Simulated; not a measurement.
**CH4OSi···HF: density, localisation and related maps**

The calculation's input:

```
crystal:
  periodic: [false, false, false]
  atoms:
    - { symbol: Si, position_ang: [0.0, 0.0, 0.0] }
    - { symbol: F, position_ang: [0.9996, 0.0, 1.4848] }
    - { symbol: H, position_ang: [1.6189, 0.0, 0.3673] }
    - { symbol: C, position_ang: [-0.8808, 1.5259, -0.6227] }
    - { symbol: H, position_ang: [-1.9334, 1.2723, -0.8671] }
    - { symbol: H, position_ang: [-0.8624, 2.3106, 0.1622] }
    - { symbol: H, position_ang: [-0.3704, 1.9025, -1.5336] }
    - { symbol: O, position_ang: [-0.7913, -1.3709, -0.5594] }
    - { symbol: H, position_ang: [-1.2459, -1.8365, 0.2129] }
basis:
  gaussian: { orbitals: def2-SVPD }
hamiltonian:
  xc: pbe
relax:
  f_tol: 0.15
  max_steps: 25
  restrain:
    - { distance: [1, 2], at: 0.92, k: 30.0 }
    - { distance: [0, 1], at: 2.79, k: 30.0 }
    - { distance: [0, 2], at: 2.66, k: 30.0 }
output:
  orbitals: {}
```

Launched as:

```sh
dft run input.yaml --threads 4 --pin off --max-ram 5120MiB --backend cpu --events-out ev --progress --plain --runs-dir out
```

The fields are those of the run's last geometry, not of the input's.

Level of theory: RKS PBE/def2-SVPD.

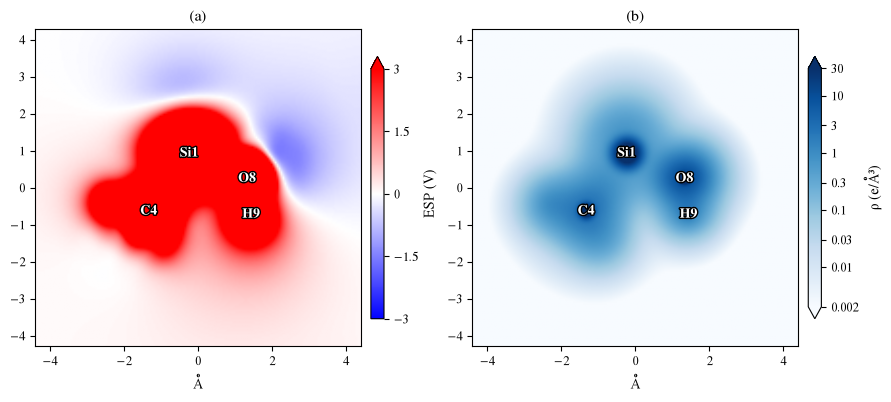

Figure 1. (a) electrostatic potential; (b) electron density on the plane of atoms C4, Si1 and O8.

**Interpret the plot.**

- The section cuts through Si, C, O and H sites.
- Si–O (1.71 Å): ρ is about 0.97 e/Å³ halfway.
- C–Si (1.92 Å): ρ is about 0.89 e/Å³ halfway.
- O–H (0.97 Å): ρ is about 3.6 e/Å³ halfway.
- Outside the dense part of the complex the potential is most negative (−1.5 V) near O8.

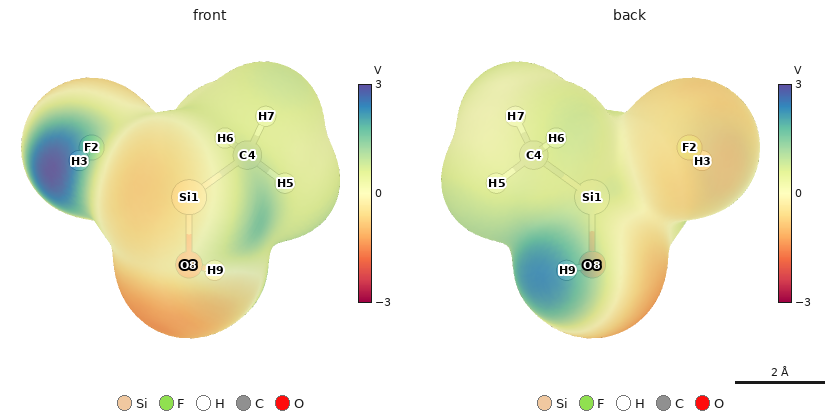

Figure 2. The electrostatic potential painted on the density surface at 0.002 e/bohr³, seen from the front and from behind; the colour scale runs from red (negative) to blue (positive).

**Which sites attract a positive test charge, and which a negative one?**

A positive charge is drawn to the negative regions and a negative charge to the positive ones. The most negative region (about −1.3 V) lies over O8, the most positive (about +2.8 V) over H3. O8 is a likely acceptor of a hydrogen bond.

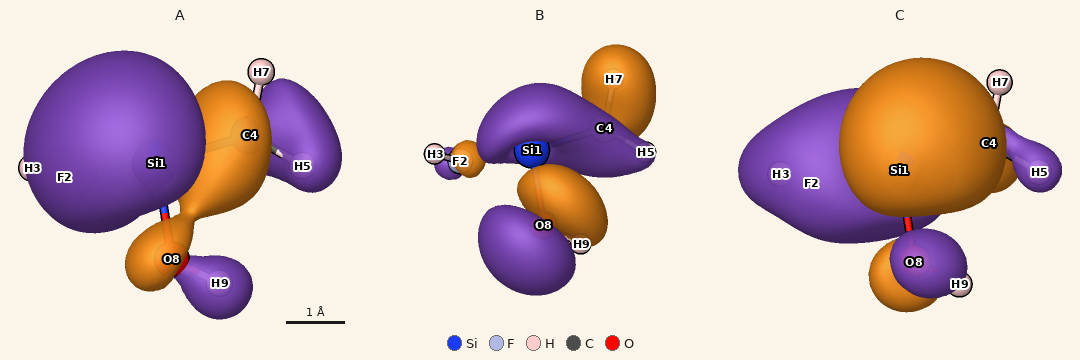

Figure 3. Three frontier orbitals at ±0.08 Å⁻³ᐟ² (orange and purple are the two phases), in no order.

**Order the three orbitals by energy and name them.**

B is the HOMO−1 (−7.93 eV). By Hirshfeld shares it lies mainly on O8 (about 55 %), Si1 (about 15 %) and C4 (about 15 %). A is the HOMO (−5.46 eV). Its weight (Hirshfeld) is mainly on Si1 (about 65 %) and C4 (about 20 %). C is the LUMO (−2.50 eV). By Hirshfeld shares it lies mainly on Si1 (about 70 %) and O8 (about 10 %).

**What is the HOMO–LUMO gap?**

2.96 eV between the orbital energies.

Time and hardware: the PBE/def2-SVPD relaxation behind this (9 atoms in its input) took 14 s on 4 threads of Arm Neoverse V2, with a peak memory of 0.16 GiB. The host was shared with other jobs. The program was a development build.
